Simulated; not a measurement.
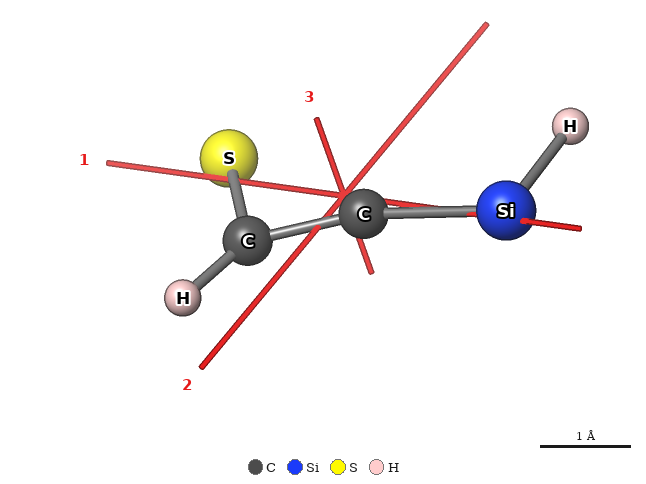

The three principal axes of inertia are drawn and numbered. Atoms fade into the background with distance from the viewer. Computed geometry: PBE-D4/def2-SVP optimisation. No frequency run is at hand to confirm it as a minimum. Masses are those of the most abundant isotopes; constants are for the rigid equilibrium geometry.

Which line is the a axis (least moment of inertia), which b and which c?

a is line 1, b is line 2, c is line 3; the moments are 23.1, 246, 269 u Å².

Classify the rotor and give the rotational constants (MHz).

An asymmetric top (Cs): A = 21860, B = 2052, C = 1876 MHz. Ray's parameter κ is −0.98, close to the prolate limit.

Run time: the calculation behind this (6 atoms in its input) took 15 s of wall time on 2 threads of Arm Neoverse V2. The host was shared, and the program was a development build.
